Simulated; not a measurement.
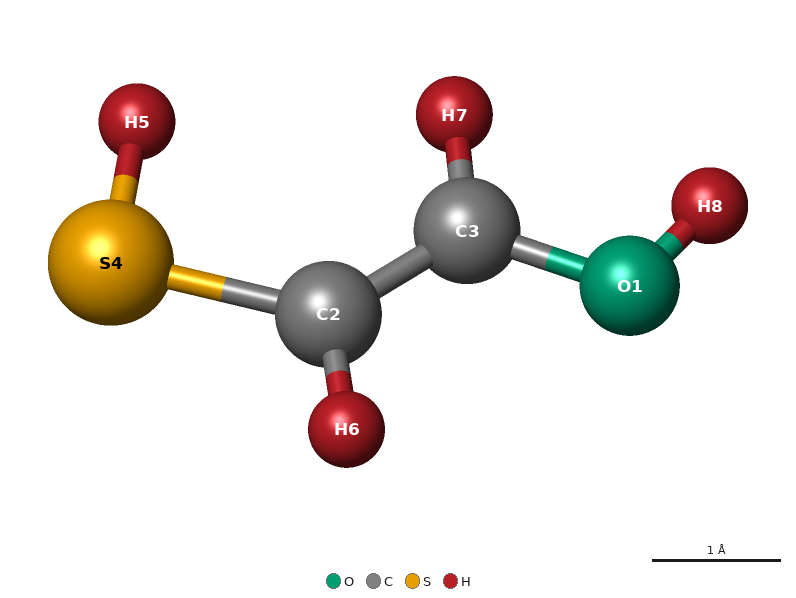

The view is orthographic, and the bar gives the scale. The geometry was computed by an optimisation with PBE-D4/def2-SVP. No frequency run is at hand to confirm it as a minimum.

Write Cartesian coordinates in Å in the frame of the picture: x to the right, y up, z towards the viewer, origin at the mean of the atomic positions.

```xyz
8
C2H4OS
O    1.81  -0.31   0.18
C   -0.54  -0.54   0.38
C    0.54   0.12  -0.09
S   -2.24  -0.13   0.13
H   -2.04   0.97  -0.65
H   -0.40  -1.44   1.00
H    0.44   1.02  -0.72
H    2.44   0.31  -0.22
```

Timing: the run behind this (8 atoms in its input) took 17 s of wall time on 2 threads of Arm Neoverse V2. The host was shared, and the program was a development build.
